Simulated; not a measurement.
## Run report: CH$_{4}$OSi, molecular dynamics (part 1 of 4)

The run: molecular dynamics of CH$_{4}$OSi, SMILES CO[SiH]. Method and program: RKS BLYP-D4/6-31G*.

It belongs to a series of runs on one base structure; here: dynamics from the start.

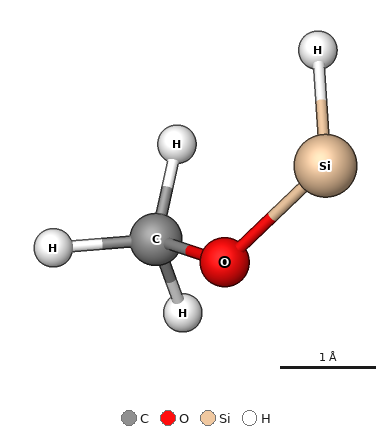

The structure as given in the input (ball-and-stick view, seen at a tilt).

Results in brief

```json
{"quantity": "outcome", "value": "finished"}
{"quantity": "mean temperature over the second half", "value": "430 K"}
{"quantity": "trajectory", "value": "150 steps, 37.5 fs"}
{"quantity": "ensemble", "value": "nvt_langevin"}
{"quantity": "temperature in the input", "value": "1000.0 K"}
{"quantity": "time step", "value": "0.25 fs"}
{"quantity": "potential energy (last step)", "value": "−11024.1816 eV"}
{"quantity": "mean-field energy (last step)", "value": "−11023.9434 eV"}
{"quantity": "largest force (length of the vector) (last step)", "value": "2.623 eV/Å"}
{"quantity": "hardware", "value": "1 thread of Arm Neoverse N1, 16 GiB of memory available, shared host"}
{"quantity": "wall time", "value": "3.4 min"}
{"quantity": "peak memory", "value": "0.084 GiB"}
```

Notes

So short a trajectory is not equilibrated. The logged temperature at the start can lie below the typed one, since it is counted over all degrees of freedom. The temperature stays far from the 1000 K of the thermostat over the second half: the run isn't equilibrated.

Input
```yaml
crystal:
  periodic: [false, false, false]
  atoms:
    - { symbol: C, position_ang: [-0.517617, 0.495241, -0.344952] }
    - { symbol: O, position_ang: [-0.469569, -0.459557, 0.732112] }
    - { symbol: Si, position_ang: [0.81507, -1.414569, 1.239402] }
    - { symbol: H, position_ang: [-1.307301, 0.191179, -1.052195] }
    - { symbol: H, position_ang: [0.451815, 0.556277, -0.87134] }
    - { symbol: H, position_ang: [-0.777929, 1.483285, 0.07038] }
    - { symbol: H, position_ang: [1.866631, -0.919956, 0.180893] }
basis:
  gaussian: { orbitals: "6-31G*" }
hamiltonian:
  xc: blyp
  dispersion: d4
md:
  timestep: 0.25
  n_steps: 150
  ensemble: nvt_langevin
  temperature: 1000.0
  initial_velocities: maxwell_boltzmann
  seed: 251519
  friction: 0.001
scf:
  lower_state_search: "off"
```

Launch command:
```bash
dft run input.yaml --threads 1 --pin off --max-ram 2048MiB --backend cpu --events-out ev --progress --plain --runs-dir out
```

The program's output
```
Engine: dft, aarch64-unknown-linux-gnu
Functional definition: BLYP
  parameter beta = 0.0042
  parameter a = 0.04918
  parameter b = 0.132
  parameter c = 0.2533
  parameter d = 0.349
  exchange = b88_x(beta = beta)
  correlation = lyp_c(a = a, b = b, c = c, d = d)
these checks for a lower state are left out or cut short: stability, starts, cluster_reference, orbital_swaps, neighbouring_geometries, increment
684 factors; their error is unknown
mean field evaluation 1: about -11018.2475 eV, gradient 5.5e1 eV
mean field evaluation 2: about -10961.5139 eV, gradient 1.6e2 eV
mean field evaluation 4: about -11024.2491 eV, gradient 1.3e1 eV
mean field evaluation 8: about -11024.5681 eV, gradient 1.4e-1 eV
mean field evaluation 16: about -11024.5092 eV, gradient 7.3e-5 eV
mean field -11024.50916394 eV, -405.1432390942 hartree, gradient 8.7e-7 eV, S^2 0.000000; 0 other end points of the search recorded, 0 dependent functions left out
the calculation of the forces begins
reference -11024.50942054 eV, -405.1432485240 hartree; 16, 16 occupied and 41, 41 virtual orbitals, 684 factors
md step     0: t =     0.00 fs  T =   857.1 K  F+E_penalty+E_count = -11024.75648842 eV  E_kin = 0.775560 eV  (17 SCF iters)
these checks for a lower state are left out or cut short: stability, starts, cluster_reference, orbital_swaps, neighbouring_geometries, increment
684 factors; their error is unknown
mean field -11024.50714989 eV, -405.1431650789 hartree, gradient 2.0e-6 eV, S^2 0.000000; 0 other end points of the search recorded, 0 dependent functions left out
the calculation of the forces begins
reference -11024.50740642 eV, -405.1431745064 hartree; 16, 16 occupied and 41, 41 virtual orbitals, 684 factors
md step     1: t =     0.25 fs  T =   861.4 K  F+E_penalty+E_count = -11024.75447798 eV  E_kin = 0.779374 eV  (21 SCF iters)
[... from here on the SCF iterations and repeated set-up lines of each step are left out, up to the last step ...]
md step     2: t =     0.50 fs  T =   859.8 K  F+E_penalty+E_count = -11024.74848995 eV  E_kin = 0.777970 eV  (21 SCF iters)
md step     3: t =     0.75 fs  T =   853.6 K  F+E_penalty+E_count = -11024.73859079 eV  E_kin = 0.772324 eV  (20 SCF iters)
md step     4: t =     1.00 fs  T =   868.5 K  F+E_penalty+E_count = -11024.72470695 eV  E_kin = 0.785844 eV  (21 SCF iters)
md step     5: t =     1.25 fs  T =   855.3 K  F+E_penalty+E_count = -11024.70686602 eV  E_kin = 0.773925 eV  (21 SCF iters)
md step     6: t =     1.50 fs  T =   826.8 K  F+E_penalty+E_count = -11024.68547179 eV  E_kin = 0.748146 eV  (20 SCF iters)
md step     7: t =     1.75 fs  T =   802.9 K  F+E_penalty+E_count = -11024.66086414 eV  E_kin = 0.726503 eV  (20 SCF iters)
md step     8: t =     2.00 fs  T =   764.4 K  F+E_penalty+E_count = -11024.63340091 eV  E_kin = 0.691658 eV  (20 SCF iters)
md step     9: t =     2.25 fs  T =   730.4 K  F+E_penalty+E_count = -11024.60349319 eV  E_kin = 0.660918 eV  (20 SCF iters)
md step    10: t =     2.50 fs  T =   681.1 K  F+E_penalty+E_count = -11024.57168688 eV  E_kin = 0.616265 eV  (20 SCF iters)
md step    11: t =     2.75 fs  T =   654.1 K  F+E_penalty+E_count = -11024.53847520 eV  E_kin = 0.591855 eV  (21 SCF iters)
md step    12: t =     3.00 fs  T =   612.1 K  F+E_penalty+E_count = -11024.50416110 eV  E_kin = 0.553839 eV  (21 SCF iters)
md step    13: t =     3.25 fs  T =   558.2 K  F+E_penalty+E_count = -11024.46969401 eV  E_kin = 0.505110 eV  (21 SCF iters)
md step    14: t =     3.50 fs  T =   506.5 K  F+E_penalty+E_count = -11024.43601503 eV  E_kin = 0.458309 eV  (21 SCF iters)
md step    15: t =     3.75 fs  T =   479.8 K  F+E_penalty+E_count = -11024.40320839 eV  E_kin = 0.434096 eV  (21 SCF iters)
md step    16: t =     4.00 fs  T =   451.7 K  F+E_penalty+E_count = -11024.37137077 eV  E_kin = 0.408746 eV  (21 SCF iters)
md step    17: t =     4.25 fs  T =   421.7 K  F+E_penalty+E_count = -11024.34091638 eV  E_kin = 0.381543 eV  (21 SCF iters)
md step    18: t =     4.50 fs  T =   392.0 K  F+E_penalty+E_count = -11024.31211577 eV  E_kin = 0.354673 eV  (21 SCF iters)
md step    19: t =     4.75 fs  T =   366.9 K  F+E_penalty+E_count = -11024.28510832 eV  E_kin = 0.332011 eV  (21 SCF iters)
md step    20: t =     5.00 fs  T =   342.8 K  F+E_penalty+E_count = -11024.26061662 eV  E_kin = 0.310182 eV  (21 SCF iters)
md step    21: t =     5.25 fs  T =   318.4 K  F+E_penalty+E_count = -11024.23908642 eV  E_kin = 0.288127 eV  (21 SCF iters)
md step    22: t =     5.50 fs  T =   297.8 K  F+E_penalty+E_count = -11024.22043498 eV  E_kin = 0.269445 eV  (21 SCF iters)
md step    23: t =     5.75 fs  T =   290.8 K  F+E_penalty+E_count = -11024.20520513 eV  E_kin = 0.263106 eV  (21 SCF iters)
md step    24: t =     6.00 fs  T =   277.6 K  F+E_penalty+E_count = -11024.19359065 eV  E_kin = 0.251150 eV  (21 SCF iters)
md step    25: t =     6.25 fs  T =   265.0 K  F+E_penalty+E_count = -11024.18529736 eV  E_kin = 0.239770 eV  (21 SCF iters)
md step    26: t =     6.50 fs  T =   258.3 K  F+E_penalty+E_count = -11024.18014800 eV  E_kin = 0.233675 eV  (13 SCF iters)
md step    27: t =     6.75 fs  T =   263.2 K  F+E_penalty+E_count = -11024.17839508 eV  E_kin = 0.238174 eV  (13 SCF iters)
md step    28: t =     7.00 fs  T =   269.9 K  F+E_penalty+E_count = -11024.18032814 eV  E_kin = 0.244222 eV  (21 SCF iters)
md step    29: t =     7.25 fs  T =   272.6 K  F+E_penalty+E_count = -11024.18595111 eV  E_kin = 0.246612 eV  (21 SCF iters)
md step    30: t =     7.50 fs  T =   290.3 K  F+E_penalty+E_count = -11024.19492723 eV  E_kin = 0.262659 eV  (21 SCF iters)
md step    31: t =     7.75 fs  T =   302.8 K  F+E_penalty+E_count = -11024.20685549 eV  E_kin = 0.273984 eV  (21 SCF iters)
md step    32: t =     8.00 fs  T =   318.2 K  F+E_penalty+E_count = -11024.22163826 eV  E_kin = 0.287925 eV  (21 SCF iters)
md step    33: t =     8.25 fs  T =   337.9 K  F+E_penalty+E_count = -11024.23926552 eV  E_kin = 0.305723 eV  (21 SCF iters)
md step    34: t =     8.50 fs  T =   362.4 K  F+E_penalty+E_count = -11024.25948752 eV  E_kin = 0.327876 eV  (21 SCF iters)
md step    35: t =     8.75 fs  T =   384.7 K  F+E_penalty+E_count = -11024.28171955 eV  E_kin = 0.348050 eV  (21 SCF iters)
md step    36: t =     9.00 fs  T =   407.7 K  F+E_penalty+E_count = -11024.30549772 eV  E_kin = 0.368880 eV  (21 SCF iters)
md step    37: t =     9.25 fs  T =   441.6 K  F+E_penalty+E_count = -11024.33060298 eV  E_kin = 0.399525 eV  (21 SCF iters)
md step    38: t =     9.50 fs  T =   465.0 K  F+E_penalty+E_count = -11024.35689722 eV  E_kin = 0.420737 eV  (21 SCF iters)
md step    39: t =     9.75 fs  T =   499.5 K  F+E_penalty+E_count = -11024.38398314 eV  E_kin = 0.451950 eV  (21 SCF iters)
md step    40: t =    10.00 fs  T =   535.5 K  F+E_penalty+E_count = -11024.41145113 eV  E_kin = 0.484501 eV  (21 SCF iters)
md step    41: t =    10.25 fs  T =   570.1 K  F+E_penalty+E_count = -11024.43886771 eV  E_kin = 0.515797 eV  (21 SCF iters)
md step    42: t =    10.50 fs  T =   593.9 K  F+E_penalty+E_count = -11024.46564643 eV  E_kin = 0.537409 eV  (21 SCF iters)
md step    43: t =    10.75 fs  T =   632.0 K  F+E_penalty+E_count = -11024.49149467 eV  E_kin = 0.571865 eV  (21 SCF iters)
md step    44: t =    11.00 fs  T =   654.2 K  F+E_penalty+E_count = -11024.51592365 eV  E_kin = 0.591938 eV  (21 SCF iters)
md step    45: t =    11.25 fs  T =   674.0 K  F+E_penalty+E_count = -11024.53839528 eV  E_kin = 0.609837 eV  (20 SCF iters)
md step    46: t =    11.50 fs  T =   694.5 K  F+E_penalty+E_count = -11024.55889279 eV  E_kin = 0.628363 eV  (20 SCF iters)
md step    47: t =    11.75 fs  T =   700.5 K  F+E_penalty+E_count = -11024.57698905 eV  E_kin = 0.633866 eV  (20 SCF iters)
md step    48: t =    12.00 fs  T =   728.4 K  F+E_penalty+E_count = -11024.59255708 eV  E_kin = 0.659091 eV  (20 SCF iters)
md step    49: t =    12.25 fs  T =   751.4 K  F+E_penalty+E_count = -11024.60556267 eV  E_kin = 0.679900 eV  (20 SCF iters)
md step    50: t =    12.50 fs  T =   774.3 K  F+E_penalty+E_count = -11024.61552770 eV  E_kin = 0.700570 eV  (20 SCF iters)
md step    51: t =    12.75 fs  T =   781.6 K  F+E_penalty+E_count = -11024.62224232 eV  E_kin = 0.707208 eV  (20 SCF iters)
md step    52: t =    13.00 fs  T =   789.8 K  F+E_penalty+E_count = -11024.62578687 eV  E_kin = 0.714583 eV  (20 SCF iters)
md step    53: t =    13.25 fs  T =   792.4 K  F+E_penalty+E_count = -11024.62618924 eV  E_kin = 0.716941 eV  (20 SCF iters)
md step    54: t =    13.50 fs  T =   786.0 K  F+E_penalty+E_count = -11024.62358421 eV  E_kin = 0.711191 eV  (20 SCF iters)
md step    55: t =    13.75 fs  T =   786.4 K  F+E_penalty+E_count = -11024.61808051 eV  E_kin = 0.711550 eV  (20 SCF iters)
md step    56: t =    14.00 fs  T =   765.9 K  F+E_penalty+E_count = -11024.60983747 eV  E_kin = 0.692979 eV  (20 SCF iters)
md step    57: t =    14.25 fs  T =   759.4 K  F+E_penalty+E_count = -11024.59913917 eV  E_kin = 0.687149 eV  (20 SCF iters)
md step    58: t =    14.50 fs  T =   740.6 K  F+E_penalty+E_count = -11024.58607991 eV  E_kin = 0.670077 eV  (20 SCF iters)
md step    59: t =    14.75 fs  T =   722.4 K  F+E_penalty+E_count = -11024.57133852 eV  E_kin = 0.653683 eV  (20 SCF iters)
md step    60: t =    15.00 fs  T =   706.4 K  F+E_penalty+E_count = -11024.55545952 eV  E_kin = 0.639129 eV  (20 SCF iters)
md step    61: t =    15.25 fs  T =   691.6 K  F+E_penalty+E_count = -11024.53878725 eV  E_kin = 0.625804 eV  (20 SCF iters)
md step    62: t =    15.50 fs  T =   676.4 K  F+E_penalty+E_count = -11024.52185134 eV  E_kin = 0.611992 eV  (21 SCF iters)
md step    63: t =    15.75 fs  T =   652.4 K  F+E_penalty+E_count = -11024.50501994 eV  E_kin = 0.590282 eV  (21 SCF iters)
md step    64: t =    16.00 fs  T =   631.2 K  F+E_penalty+E_count = -11024.48842758 eV  E_kin = 0.571127 eV  (21 SCF iters)
md step    65: t =    16.25 fs  T =   617.6 K  F+E_penalty+E_count = -11024.47186421 eV  E_kin = 0.558776 eV  (21 SCF iters)
md step    66: t =    16.50 fs  T =   599.7 K  F+E_penalty+E_count = -11024.45510477 eV  E_kin = 0.542657 eV  (21 SCF iters)
md step    67: t =    16.75 fs  T =   569.6 K  F+E_penalty+E_count = -11024.43820695 eV  E_kin = 0.515388 eV  (21 SCF iters)
md step    68: t =    17.00 fs  T =   546.2 K  F+E_penalty+E_count = -11024.42136211 eV  E_kin = 0.494209 eV  (21 SCF iters)
md step    69: t =    17.25 fs  T =   518.5 K  F+E_penalty+E_count = -11024.40492907 eV  E_kin = 0.469123 eV  (21 SCF iters)
md step    70: t =    17.50 fs  T =   496.2 K  F+E_penalty+E_count = -11024.38908759 eV  E_kin = 0.448943 eV  (21 SCF iters)
md step    71: t =    17.75 fs  T =   488.2 K  F+E_penalty+E_count = -11024.37336326 eV  E_kin = 0.441752 eV  (21 SCF iters)
md step    72: t =    18.00 fs  T =   469.9 K  F+E_penalty+E_count = -11024.35775753 eV  E_kin = 0.425209 eV  (21 SCF iters)
md step    73: t =    18.25 fs  T =   447.3 K  F+E_penalty+E_count = -11024.34258026 eV  E_kin = 0.404691 eV  (21 SCF iters)
md step    74: t =    18.50 fs  T =   438.5 K  F+E_penalty+E_count = -11024.32775989 eV  E_kin = 0.396735 eV  (21 SCF iters)
md step    75: t =    18.75 fs  T =   421.8 K  F+E_penalty+E_count = -11024.31316291 eV  E_kin = 0.381635 eV  (21 SCF iters)
md step    76: t =    19.00 fs  T =   404.2 K  F+E_penalty+E_count = -11024.29847752 eV  E_kin = 0.365686 eV  (21 SCF iters)
md step    77: t =    19.25 fs  T =   397.0 K  F+E_penalty+E_count = -11024.28359204 eV  E_kin = 0.359196 eV  (21 SCF iters)
md step    78: t =    19.50 fs  T =   375.3 K  F+E_penalty+E_count = -11024.26870504 eV  E_kin = 0.339551 eV  (21 SCF iters)
md step    79: t =    19.75 fs  T =   358.2 K  F+E_penalty+E_count = -11024.25395524 eV  E_kin = 0.324105 eV  (21 SCF iters)
md step    80: t =    20.00 fs  T =   349.6 K  F+E_penalty+E_count = -11024.23965457 eV  E_kin = 0.316336 eV  (21 SCF iters)
md step    81: t =    20.25 fs  T =   331.7 K  F+E_penalty+E_count = -11024.22612896 eV  E_kin = 0.300100 eV  (21 SCF iters)
md step    82: t =    20.50 fs  T =   317.4 K  F+E_penalty+E_count = -11024.21364795 eV  E_kin = 0.287166 eV  (21 SCF iters)
md step    83: t =    20.75 fs  T =   309.3 K  F+E_penalty+E_count = -11024.20258832 eV  E_kin = 0.279898 eV  (21 SCF iters)
md step    84: t =    21.00 fs  T =   294.5 K  F+E_penalty+E_count = -11024.19340795 eV  E_kin = 0.266484 eV  (21 SCF iters)
md step    85: t =    21.25 fs  T =   291.3 K  F+E_penalty+E_count = -11024.18635459 eV  E_kin = 0.263555 eV  (21 SCF iters)
md step    86: t =    21.50 fs  T =   288.6 K  F+E_penalty+E_count = -11024.18171924 eV  E_kin = 0.261167 eV  (21 SCF iters)
md step    87: t =    21.75 fs  T =   289.6 K  F+E_penalty+E_count = -11024.18008256 eV  E_kin = 0.262016 eV  (21 SCF iters)
md step    88: t =    22.00 fs  T =   283.1 K  F+E_penalty+E_count = -11024.18137497 eV  E_kin = 0.256150 eV  (21 SCF iters)
md step    89: t =    22.25 fs  T =   280.5 K  F+E_penalty+E_count = -11024.18508133 eV  E_kin = 0.253835 eV  (21 SCF iters)
md step    90: t =    22.50 fs  T =   288.6 K  F+E_penalty+E_count = -11024.19119224 eV  E_kin = 0.261106 eV  (21 SCF iters)
md step    91: t =    22.75 fs  T =   312.6 K  F+E_penalty+E_count = -11024.19995503 eV  E_kin = 0.282885 eV  (21 SCF iters)
md step    92: t =    23.00 fs  T =   326.4 K  F+E_penalty+E_count = -11024.21058351 eV  E_kin = 0.295352 eV  (21 SCF iters)
md step    93: t =    23.25 fs  T =   340.4 K  F+E_penalty+E_count = -11024.22234574 eV  E_kin = 0.307972 eV  (21 SCF iters)
md step    94: t =    23.50 fs  T =   366.2 K  F+E_penalty+E_count = -11024.23520171 eV  E_kin = 0.331312 eV  (21 SCF iters)
md step    95: t =    23.75 fs  T =   379.6 K  F+E_penalty+E_count = -11024.24858087 eV  E_kin = 0.343452 eV  (21 SCF iters)
md step    96: t =    24.00 fs  T =   398.5 K  F+E_penalty+E_count = -11024.26209174 eV  E_kin = 0.360546 eV  (21 SCF iters)
md step    97: t =    24.25 fs  T =   419.7 K  F+E_penalty+E_count = -11024.27546275 eV  E_kin = 0.379741 eV  (21 SCF iters)
md step    98: t =    24.50 fs  T =   435.1 K  F+E_penalty+E_count = -11024.28826918 eV  E_kin = 0.393671 eV  (21 SCF iters)
md step    99: t =    24.75 fs  T =   442.1 K  F+E_penalty+E_count = -11024.30052056 eV  E_kin = 0.399978 eV  (21 SCF iters)
md step   100: t =    25.00 fs  T =   455.1 K  F+E_penalty+E_count = -11024.31221629 eV  E_kin = 0.411775 eV  (21 SCF iters)
md step   101: t =    25.25 fs  T =   460.3 K  F+E_penalty+E_count = -11024.32335862 eV  E_kin = 0.416491 eV  (21 SCF iters)
md step   102: t =    25.50 fs  T =   483.2 K  F+E_penalty+E_count = -11024.33415709 eV  E_kin = 0.437178 eV  (21 SCF iters)
md step   103: t =    25.75 fs  T =   499.3 K  F+E_penalty+E_count = -11024.34468962 eV  E_kin = 0.451796 eV  (21 SCF iters)
md step   104: t =    26.00 fs  T =   502.8 K  F+E_penalty+E_count = -11024.35508907 eV  E_kin = 0.454926 eV  (21 SCF iters)
md step   105: t =    26.25 fs  T =   514.2 K  F+E_penalty+E_count = -11024.36531162 eV  E_kin = 0.465290 eV  (21 SCF iters)
md step   106: t =    26.50 fs  T =   522.6 K  F+E_penalty+E_count = -11024.37551561 eV  E_kin = 0.472904 eV  (21 SCF iters)
md step   107: t =    26.75 fs  T =   527.3 K  F+E_penalty+E_count = -11024.38606618 eV  E_kin = 0.477128 eV  (21 SCF iters)
md step   108: t =    27.00 fs  T =   529.9 K  F+E_penalty+E_count = -11024.39669172 eV  E_kin = 0.479503 eV  (21 SCF iters)
md step   109: t =    27.25 fs  T =   540.7 K  F+E_penalty+E_count = -11024.40736627 eV  E_kin = 0.489207 eV  (21 SCF iters)
md step   110: t =    27.50 fs  T =   541.8 K  F+E_penalty+E_count = -11024.41836513 eV  E_kin = 0.490252 eV  (21 SCF iters)
md step   111: t =    27.75 fs  T =   547.6 K  F+E_penalty+E_count = -11024.42985621 eV  E_kin = 0.495487 eV  (21 SCF iters)
md step   112: t =    28.00 fs  T =   558.7 K  F+E_penalty+E_count = -11024.44176965 eV  E_kin = 0.505511 eV  (21 SCF iters)
md step   113: t =    28.25 fs  T =   570.1 K  F+E_penalty+E_count = -11024.45388777 eV  E_kin = 0.515803 eV  (21 SCF iters)
md step   114: t =    28.50 fs  T =   575.3 K  F+E_penalty+E_count = -11024.46589544 eV  E_kin = 0.520500 eV  (20 SCF iters)
md step   115: t =    28.75 fs  T =   585.7 K  F+E_penalty+E_count = -11024.47739546 eV  E_kin = 0.529958 eV  (20 SCF iters)
md step   116: t =    29.00 fs  T =   594.0 K  F+E_penalty+E_count = -11024.48797110 eV  E_kin = 0.537488 eV  (20 SCF iters)
md step   117: t =    29.25 fs  T =   608.7 K  F+E_penalty+E_count = -11024.49732292 eV  E_kin = 0.550788 eV  (20 SCF iters)
md step   118: t =    29.50 fs  T =   610.7 K  F+E_penalty+E_count = -11024.50537468 eV  E_kin = 0.552596 eV  (20 SCF iters)
md step   119: t =    29.75 fs  T =   601.4 K  F+E_penalty+E_count = -11024.51182750 eV  E_kin = 0.544202 eV  (20 SCF iters)
md step   120: t =    30.00 fs  T =   605.5 K  F+E_penalty+E_count = -11024.51652355 eV  E_kin = 0.547833 eV  (20 SCF iters)
md step   121: t =    30.25 fs  T =   609.2 K  F+E_penalty+E_count = -11024.51906056 eV  E_kin = 0.551176 eV  (20 SCF iters)
md step   122: t =    30.50 fs  T =   601.7 K  F+E_penalty+E_count = -11024.51903747 eV  E_kin = 0.544395 eV  (20 SCF iters)
md step   123: t =    30.75 fs  T =   594.6 K  F+E_penalty+E_count = -11024.51665710 eV  E_kin = 0.538035 eV  (21 SCF iters)
md step   124: t =    31.00 fs  T =   588.8 K  F+E_penalty+E_count = -11024.51214040 eV  E_kin = 0.532752 eV  (21 SCF iters)
md step   125: t =    31.25 fs  T =   584.8 K  F+E_penalty+E_count = -11024.50576923 eV  E_kin = 0.529142 eV  (21 SCF iters)
md step   126: t =    31.50 fs  T =   576.6 K  F+E_penalty+E_count = -11024.49767058 eV  E_kin = 0.521685 eV  (21 SCF iters)
md step   127: t =    31.75 fs  T =   561.3 K  F+E_penalty+E_count = -11024.48791002 eV  E_kin = 0.507916 eV  (21 SCF iters)
md step   128: t =    32.00 fs  T =   553.3 K  F+E_penalty+E_count = -11024.47654109 eV  E_kin = 0.500649 eV  (21 SCF iters)
md step   129: t =    32.25 fs  T =   541.8 K  F+E_penalty+E_count = -11024.46388412 eV  E_kin = 0.490233 eV  (21 SCF iters)
md step   130: t =    32.50 fs  T =   534.8 K  F+E_penalty+E_count = -11024.45028979 eV  E_kin = 0.483884 eV  (21 SCF iters)
md step   131: t =    32.75 fs  T =   512.0 K  F+E_penalty+E_count = -11024.43569174 eV  E_kin = 0.463277 eV  (21 SCF iters)
md step   132: t =    33.00 fs  T =   494.6 K  F+E_penalty+E_count = -11024.42021236 eV  E_kin = 0.447534 eV  (21 SCF iters)
md step   133: t =    33.25 fs  T =   482.5 K  F+E_penalty+E_count = -11024.40405535 eV  E_kin = 0.436560 eV  (21 SCF iters)
md step   134: t =    33.50 fs  T =   461.3 K  F+E_penalty+E_count = -11024.38743445 eV  E_kin = 0.417437 eV  (21 SCF iters)
md step   135: t =    33.75 fs  T =   444.1 K  F+E_penalty+E_count = -11024.37048108 eV  E_kin = 0.401800 eV  (21 SCF iters)
md step   136: t =    34.00 fs  T =   421.0 K  F+E_penalty+E_count = -11024.35313688 eV  E_kin = 0.380973 eV  (21 SCF iters)
md step   137: t =    34.25 fs  T =   397.3 K  F+E_penalty+E_count = -11024.33564109 eV  E_kin = 0.359528 eV  (21 SCF iters)
md step   138: t =    34.50 fs  T =   377.7 K  F+E_penalty+E_count = -11024.31805721 eV  E_kin = 0.341785 eV  (21 SCF iters)
md step   139: t =    34.75 fs  T =   356.7 K  F+E_penalty+E_count = -11024.30050852 eV  E_kin = 0.322717 eV  (21 SCF iters)
md step   140: t =    35.00 fs  T =   338.6 K  F+E_penalty+E_count = -11024.28313905 eV  E_kin = 0.306380 eV  (21 SCF iters)
md step   141: t =    35.25 fs  T =   320.9 K  F+E_penalty+E_count = -11024.26586379 eV  E_kin = 0.290379 eV  (21 SCF iters)
md step   142: t =    35.50 fs  T =   300.6 K  F+E_penalty+E_count = -11024.24935730 eV  E_kin = 0.272009 eV  (21 SCF iters)
md step   143: t =    35.75 fs  T =   284.1 K  F+E_penalty+E_count = -11024.23413383 eV  E_kin = 0.257017 eV  (21 SCF iters)
```
